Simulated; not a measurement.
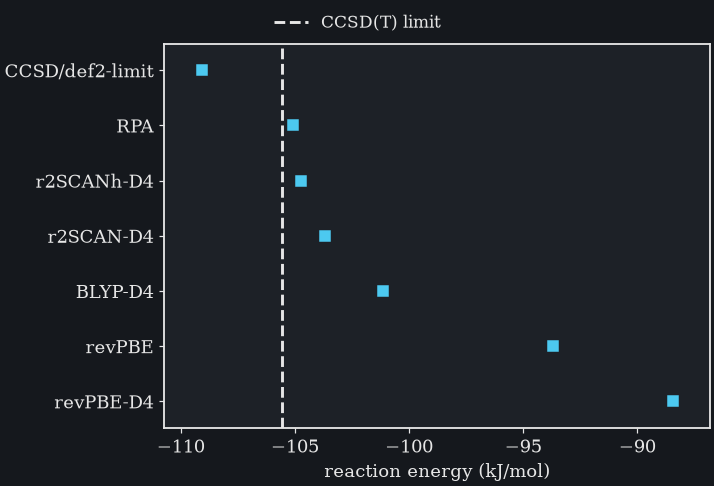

Electronic reaction energy of C₂H₈OSi (CC(O)[SiH3]) + CH₄BFO (CB(O)F) → CH₆BFOSi (CB(F)O[SiH3]) + C₂H₆O (CCO) (SMILES in brackets) at several levels (functionals in def2-TZVPP unless a basis is named), isolated molecules at PBE0-D4 triple-zeta geometries, minima by their frequencies, no zero-point or thermal terms. The line is frozen-core CCSD(T) at the basis limit (MP2 extrapolated from triple and quadruple zeta, plus CCSD(T) less MP2 in a smaller set). RPA holds a correlation term that converges slowly with the basis, so part of the distance to the limit is basis error. No dispersion term is added to revPBE.

### What range do the values span, the line included?

From −109.1 kJ/mol (CCSD/def2-limit) to −88.5 kJ/mol (revPBE-D4).

### Give the values.

```csv
level,kJ/mol,less CCSD(T) limit
CCSD/def2-limit,−109.1,−3.5
RPA,−105.1,0.5
r2SCANh-D4,−104.8,0.8
r2SCAN-D4,−103.7,1.9
BLYP-D4,−101.2,4.4
revPBE,−93.7,11.9
revPBE-D4,−88.5,17.1
CCSD(T) limit,−105.6,0.0
```

Known limits of this run: one conformer of each flexible molecule.
